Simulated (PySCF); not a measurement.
# CH8OSi2: core binding energies at several levels of theory, part 2 of 4

PySCF 2.14.0. Atoms count from 0. The steps go on from the part before.

### 5 X-ray photoelectron lines: PBE0, X2C

What the job is given:

```
{"job": {"kind": "xps", "xc": "PBE0"}, "charge": 0, "multiplicity": 1}
C      1.913095    -0.500967     0.251730
Si     0.712445     0.744109    -0.453643
O     -0.829284     0.417679     0.045671
Si    -2.192620    -0.173600     0.748287
H      1.661437    -1.522217    -0.073424
H      2.937842    -0.278115    -0.085855
H      1.904717    -0.478603     1.352511
H      0.742883     0.704845    -1.947139
H      1.073806     2.122969    -0.003895
H     -1.865157    -1.348437     1.613514
H     -2.828175     0.883893     1.589082
H     -3.158113    -0.604576    -0.305545
```

Level: delta-SCF UKS PBE0, pcX-2 on the ionised atom, pcseg-1 elsewhere, spin-free X2C.

What it wrote:

```text
ground state, core basis on atom 0 (C), 135 functions
  cycle   1  E = -697.85847649  |g| = 7.02e-01
  cycle   2  E = -697.69504144  |g| = 1.15e+00
  cycle   3  E = -697.95234904  |g| = 1.01e-01
  cycle   4  E = -697.95433938  |g| = 3.89e-02
  cycle   5  E = -697.95470871  |g| = 4.20e-03
  cycle   6  E = -697.95471487  |g| = 5.91e-04
  cycle   7  E = -697.95471425  |g| = 1.31e-04
  E(ground) = -697.95475609 Eh
hole in C 1s of atom 0
  cycle   1  E = -686.74541112  |g| = 1.51e+00
  cycle   2  E = -686.46766475  |g| = 1.53e+00
  cycle   3  E = -687.27927542  |g| = 2.38e-01
  cycle   4  E = -687.29779601  |g| = 1.07e-01
  cycle   5  E = -687.30190879  |g| = 2.35e-02
  cycle   6  E = -687.30213302  |g| = 2.67e-03
  cycle   7  E = -687.30214129  |g| = 1.14e-03
  cycle   8  E = -687.30214274  |g| = 4.53e-04
  E(ion) = -687.30213642 Eh   <S^2> = 0.7624   hole on atom = 1.000   binding energy = 289.873 eV
ground state, core basis on atom 1 (Si), 146 functions
  cycle   1  E = -698.02900899  |g| = 2.10e-01
  cycle   2  E = -698.02912556  |g| = 3.36e-02
  cycle   3  E = -698.02916736  |g| = 2.39e-02
  cycle   4  E = -698.02926401  |g| = 6.60e-03
  cycle   5  E = -698.02927178  |g| = 9.15e-04
  cycle   6  E = -698.02927180  |g| = 1.56e-04
  E(ground) = -698.02911437 Eh
hole in Si 1s of atom 1
  cycle   1  E = -629.15705046  |g| = 4.38e+00
  cycle   2  E = -629.64460465  |g| = 1.85e+00
  cycle   3  E = -630.10420965  |g| = 5.08e-01
  cycle   4  E = -630.20369096  |g| = 2.28e-01
  cycle   5  E = -630.22226283  |g| = 8.44e-02
  cycle   6  E = -630.22524563  |g| = 8.90e-03
  cycle   7  E = -630.22527456  |g| = 4.27e-03
  cycle   8  E = -630.22528362  |g| = 4.45e-04
  E(ion) = -630.22512476 Eh   <S^2> = 0.7517   hole on atom = 1.000   binding energy = 1845.041 eV
hole in Si 2p of atom 1
  cycle   1  E = -693.77032529  |g| = 1.22e+00
  cycle   2  E = -693.84272386  |g| = 8.88e-01
  cycle   3  E = -694.07747354  |g| = 1.69e-01
  cycle   4  E = -694.08844931  |g| = 8.47e-02
  cycle   5  E = -694.09080079  |g| = 2.93e-02
  cycle   6  E = -694.09117348  |g| = 4.26e-03
  cycle   7  E = -694.09118359  |g| = 9.72e-04
  cycle   8  E = -694.09118347  |g| = 2.40e-04
  E(ion) = -694.09100940 Eh   <S^2> = 0.7518   hole on atom = 1.002   binding energy = 107.161 eV
  2p3/2 = 106.909 eV   2p1/2 = 107.527 eV
ground state, core basis on atom 2 (O), 135 functions
  cycle   1  E = -697.99025886  |g| = 9.35e-02
  cycle   2  E = -697.98997465  |g| = 5.44e-02
  cycle   3  E = -697.99011335  |g| = 4.82e-02
  cycle   4  E = -697.99050726  |g| = 1.87e-03
  cycle   5  E = -697.99050656  |g| = 1.88e-04
  E(ground) = -697.99025122 Eh
hole in O 1s of atom 2
  cycle   1  E = -677.42454097  |g| = 2.24e+00
  cycle   2  E = -677.22392852  |g| = 2.03e+00
  cycle   3  E = -678.23376245  |g| = 2.73e-01
  cycle   4  E = -678.25432730  |g| = 6.02e-02
  cycle   5  E = -678.25576705  |g| = 2.23e-02
  cycle   6  E = -678.25602048  |g| = 2.32e-03
  cycle   7  E = -678.25602429  |g| = 6.24e-04
  cycle   8  E = -678.25602434  |g| = 1.94e-04
  E(ion) = -678.25579250 Eh   <S^2> = 0.7577   hole on atom = 1.000   binding energy = 537.002 eV
ground state, core basis on atom 3 (Si), 146 functions
  cycle   1  E = -698.02651881  |g| = 2.22e-01
  cycle   2  E = -698.02517953  |g| = 1.18e-01
  cycle   3  E = -698.02568496  |g| = 1.02e-01
  cycle   4  E = -698.02761031  |g| = 7.65e-03
  cycle   5  E = -698.02762117  |g| = 6.44e-04
  cycle   6  E = -698.02762135  |g| = 1.92e-04
  E(ground) = -698.02781939 Eh
hole in Si 1s of atom 3
  cycle   1  E = -629.15070108  |g| = 4.38e+00
  cycle   2  E = -629.68814455  |g| = 1.81e+00
  cycle   3  E = -630.11707229  |g| = 4.76e-01
  cycle   4  E = -630.18535562  |g| = 2.73e-01
  cycle   5  E = -630.21247763  |g| = 7.13e-02
  cycle   6  E = -630.21475028  |g| = 5.80e-03
  cycle   7  E = -630.21476269  |g| = 2.46e-03
  cycle   8  E = -630.21476743  |g| = 5.75e-04
  cycle   9  E = -630.21476735  |g| = 1.55e-04
  E(ion) = -630.21492368 Eh   <S^2> = 0.7518   hole on atom = 1.000   binding energy = 1845.283 eV
hole in Si 2p of atom 3
  cycle   1  E = -693.76391471  |g| = 1.22e+00
  cycle   2  E = -693.87523981  |g| = 8.39e-01
  cycle   3  E = -694.06842021  |g| = 1.66e-01
  cycle   4  E = -694.07650576  |g| = 9.88e-02
  cycle   5  E = -694.08002946  |g| = 2.02e-02
  cycle   6  E = -694.08022237  |g| = 2.48e-03
  cycle   7  E = -694.08022501  |g| = 8.73e-04
  cycle   8  E = -694.08022506  |g| = 3.13e-04
  E(ion) = -694.08039674 Eh   <S^2> = 0.7519   hole on atom = 1.002   binding energy = 107.415 eV
  2p3/2 = 107.169 eV   2p1/2 = 107.787 eV
```

Wall time 57 s (1 thread of Arm Neoverse N1, shared host); peak memory 0.53 GiB.

Binding energies by hole, beside the orbital energy of the ground state; the difference holds orbital relaxation and, for a density functional, its self-interaction error:

```
       hole  stands for                  environment  ΔSCF (eV; 2p as the shell's mean)  −ε (eV)   ⟨S²⟩
  C1s on C0          C0   methyl carbon bonded to Si                             289.87    278.0  0.762
Si1s on Si1         Si1  silicon bonded to C, O, 2 H                            1845.04   1807.1  0.752
Si2p on Si1         Si1  silicon bonded to C, O, 2 H                             107.11     99.9  0.752
  O1s on O2          O2        oxygen bonded to 2 Si                             537.00    522.8  0.758
Si1s on Si3         Si3     silicon bonded to O, 3 H                            1845.28   1807.2  0.752
Si2p on Si3         Si3     silicon bonded to O, 3 H                             107.38    100.0  0.752
```

With the spin-orbit splitting: Si1 2p3/2 106.91, 2p1/2 107.53 eV; Si3 2p3/2 107.17, 2p1/2 107.79 eV. The table gives each 2p level as the mean over the whole 2p shell (two parts 2p3/2, one part 2p1/2), which differs a little from the single hole in the log.

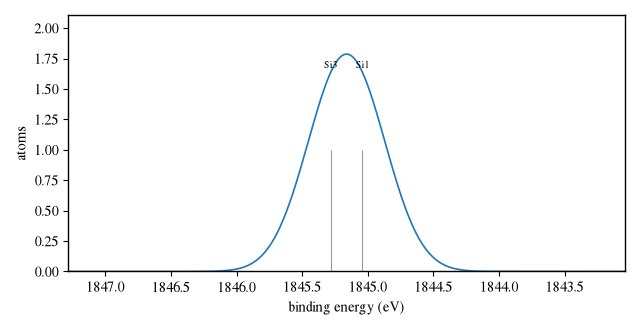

The Si1s photoelectron lines, weighted by the number of atoms. Lines are broadened to a width of 0.60 eV (Gaussian).

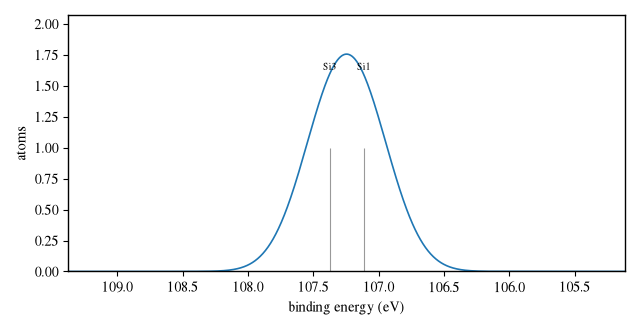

The Si2p photoelectron lines, weighted by the number of atoms. Lines are broadened to a width of 0.60 eV (Gaussian).

### 6 X-ray photoelectron lines: PBE, X2C

The job, as its differences from that of step 5:

```diff
@@ -1,2 +1,2 @@
-{"job": {"kind": "xps", "xc": "PBE0"}, "charge": 0, "multiplicity": 1}
+{"job": {"kind": "xps", "xc": "PBE"}, "charge": 0, "multiplicity": 1}
 C      1.913095    -0.500967     0.251730
```

Method: delta-SCF UKS PBE, pcX-2 on the ionised atom, pcseg-1 elsewhere, spin-free X2C.

What it wrote:

```text
ground state, core basis on atom 0 (C), 135 functions
  cycle   1  E = -697.73595126  |g| = 8.61e-01
  cycle   2  E = -697.08850693  |g| = 1.94e+00
  cycle   3  E = -697.87219653  |g| = 2.46e-01
  cycle   4  E = -697.88481659  |g| = 1.01e-01
  cycle   5  E = -697.88719781  |g| = 1.74e-02
  cycle   6  E = -697.88730561  |g| = 3.43e-03
  cycle   7  E = -697.88731169  |g| = 5.76e-04
  cycle   8  E = -697.88730962  |g| = 1.55e-04
  E(ground) = -697.88734242 Eh
hole in C 1s of atom 0
  cycle   1  E = -686.68896604  |g| = 1.52e+00
  cycle   2  E = -685.87280568  |g| = 1.93e+00
  cycle   3  E = -687.19557293  |g| = 3.54e-01
  cycle   4  E = -687.21193168  |g| = 3.05e-01
  cycle   5  E = -687.24658073  |g| = 5.38e-02
  cycle   6  E = -687.24778132  |g| = 6.59e-03
  cycle   7  E = -687.24780400  |g| = 2.17e-03
  cycle   8  E = -687.24780755  |g| = 3.94e-04
  E(ion) = -687.24777413 Eh   <S^2> = 0.7602   hole on atom = 1.000   binding energy = 289.517 eV
ground state, core basis on atom 1 (Si), 146 functions
  cycle   1  E = -697.96183305  |g| = 2.70e-01
  cycle   2  E = -697.96184624  |g| = 5.33e-02
  cycle   3  E = -697.96178338  |g| = 4.70e-02
  cycle   4  E = -697.96214352  |g| = 1.86e-02
  cycle   5  E = -697.96221014  |g| = 2.59e-03
  cycle   6  E = -697.96220823  |g| = 3.76e-04
  E(ground) = -697.96201719 Eh
hole in Si 1s of atom 1
  cycle   1  E = -629.12311231  |g| = 4.42e+00
  cycle   2  E = -627.34569944  |g| = 2.70e+00
  cycle   3  E = -623.14800180  |g| = 2.66e+00
  cycle   4  E = -630.04784343  |g| = 5.36e-01
  cycle   5  E = -630.12322906  |g| = 3.97e-01
  cycle   6  E = -630.19459066  |g| = 1.10e-01
  cycle   7  E = -630.20059573  |g| = 4.61e-02
  cycle   8  E = -630.20139717  |g| = 1.65e-02
  cycle   9  E = -630.20153161  |g| = 2.68e-03
  cycle  10  E = -630.20153549  |g| = 3.04e-04
  E(ion) = -630.20133566 Eh   <S^2> = 0.7513   hole on atom = 1.000   binding energy = 1843.862 eV
hole in Si 2p of atom 1
  cycle   1  E = -693.71188078  |g| = 1.23e+00
  cycle   2  E = -693.40890032  |g| = 1.28e+00
  cycle   3  E = -693.98592648  |g| = 2.99e-01
  cycle   4  E = -694.02594154  |g| = 1.65e-01
  cycle   5  E = -694.03344417  |g| = 8.32e-02
  cycle   6  E = -694.03642857  |g| = 1.40e-02
  cycle   7  E = -694.03653322  |g| = 3.07e-03
  cycle   8  E = -694.03653912  |g| = 6.49e-04
  cycle   9  E = -694.03653764  |g| = 1.39e-04
  E(ion) = -694.03631949 Eh   <S^2> = 0.7512   hole on atom = 1.002   binding energy = 106.824 eV
  2p3/2 = 106.559 eV   2p1/2 = 107.186 eV
ground state, core basis on atom 2 (O), 135 functions
  cycle   1  E = -697.92169841  |g| = 1.18e-01
  cycle   2  E = -697.92035319  |g| = 9.74e-02
  cycle   3  E = -697.92074562  |g| = 8.94e-02
  cycle   4  E = -697.92212536  |g| = 6.33e-03
  cycle   5  E = -697.92213940  |g| = 7.67e-04
  cycle   6  E = -697.92213874  |g| = 2.17e-04
  E(ground) = -697.92178443 Eh
hole in O 1s of atom 2
  cycle   1  E = -677.36376458  |g| = 2.26e+00
  cycle   2  E = -676.59987551  |g| = 2.44e+00
  cycle   3  E = -678.13379310  |g| = 4.19e-01
  cycle   4  E = -678.18228465  |g| = 1.67e-01
  cycle   5  E = -678.19520245  |g| = 6.36e-02
  cycle   6  E = -678.19725269  |g| = 8.31e-03
  cycle   7  E = -678.19729839  |g| = 1.95e-03
  cycle   8  E = -678.19730061  |g| = 2.72e-04
  E(ion) = -678.19696956 Eh   <S^2> = 0.7562   hole on atom = 1.000   binding energy = 536.740 eV
ground state, core basis on atom 3 (Si), 146 functions
  cycle   1  E = -697.95908565  |g| = 2.80e-01
  cycle   2  E = -697.95526754  |g| = 1.72e-01
  cycle   3  E = -697.95295157  |g| = 2.00e-01
  cycle   4  E = -697.96036110  |g| = 1.96e-02
  cycle   5  E = -697.96042861  |g| = 2.38e-03
  cycle   6  E = -697.96042836  |g| = 8.54e-04
  cycle   7  E = -697.96042930  |g| = 2.05e-04
  E(ground) = -697.96067739 Eh
hole in Si 1s of atom 3
  cycle   1  E = -629.11677364  |g| = 4.41e+00
  cycle   2  E = -627.48930875  |g| = 2.66e+00
  cycle   3  E = -625.22685343  |g| = 2.38e+00
  cycle   4  E = -630.05387950  |g| = 5.39e-01
  cycle   5  E = -630.05004615  |g| = 6.04e-01
  cycle   6  E = -630.17673596  |g| = 1.56e-01
  cycle   7  E = -630.19079757  |g| = 1.69e-02
  cycle   8  E = -630.19092806  |g| = 9.05e-03
  cycle   9  E = -630.19097372  |g| = 2.71e-03
  cycle  10  E = -630.19097626  |g| = 4.85e-04
  E(ion) = -630.19117007 Eh   <S^2> = 0.7513   hole on atom = 1.000   binding energy = 1844.102 eV
hole in Si 2p of atom 3
  cycle   1  E = -693.70542404  |g| = 1.23e+00
  cycle   2  E = -692.06121429  |g| = 1.66e+00
  cycle   3  E = -693.74420392  |g| = 6.72e-01
  cycle   4  E = -694.00486178  |g| = 1.77e-01
  cycle   5  E = -694.00894951  |g| = 2.02e-01
  cycle   6  E = -694.02383032  |g| = 5.79e-02
  cycle   7  E = -694.02533318  |g| = 1.25e-02
  cycle   8  E = -694.02541982  |g| = 2.87e-03
  cycle   9  E = -694.02542569  |g| = 3.72e-04
  E(ion) = -694.02563581 Eh   <S^2> = 0.7513   hole on atom = 1.002   binding energy = 107.078 eV
  2p3/2 = 106.820 eV   2p1/2 = 107.447 eV
```

It took 34 s on 1 thread of Arm Neoverse N1, shared host; peak memory 0.53 GiB.

The holes in one table. −ε is the ground-state orbital energy:

```
       hole  stands for                  environment  ΔSCF (eV; 2p as the shell's mean)  −ε (eV)   ⟨S²⟩
  C1s on C0          C0   methyl carbon bonded to Si                             289.52    268.8  0.760
Si1s on Si1         Si1  silicon bonded to C, O, 2 H                            1843.86   1783.9  0.751
Si2p on Si1         Si1  silicon bonded to C, O, 2 H                             106.77     94.4  0.751
  O1s on O2          O2        oxygen bonded to 2 Si                             536.74    510.4  0.756
Si1s on Si3         Si3     silicon bonded to O, 3 H                            1844.10   1784.0  0.751
Si2p on Si3         Si3     silicon bonded to O, 3 H                             107.03     94.5  0.751
```

With the spin-orbit splitting: Si1 2p3/2 106.56, 2p1/2 107.19 eV; Si3 2p3/2 106.82, 2p1/2 107.45 eV. The table gives each 2p level as the mean over the whole 2p shell (two parts 2p3/2, one part 2p1/2), which differs a little from the single hole in the log.

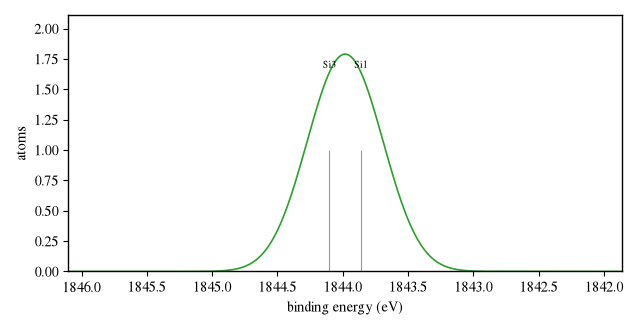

The Si1s photoelectron lines, weighted by the number of atoms. Lines are broadened to a width of 0.60 eV (Gaussian).

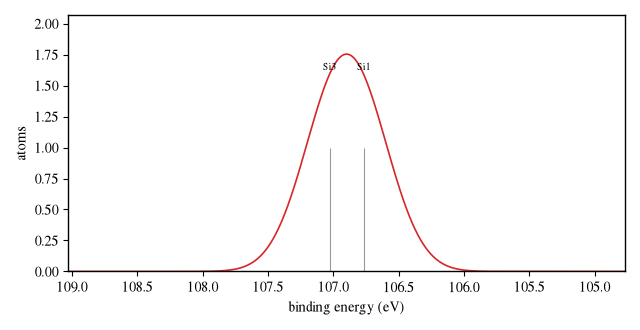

The Si2p photoelectron lines, weighted by the number of atoms. Lines are broadened to a width of 0.60 eV (Gaussian).

(Continued in part 3 of 4.)
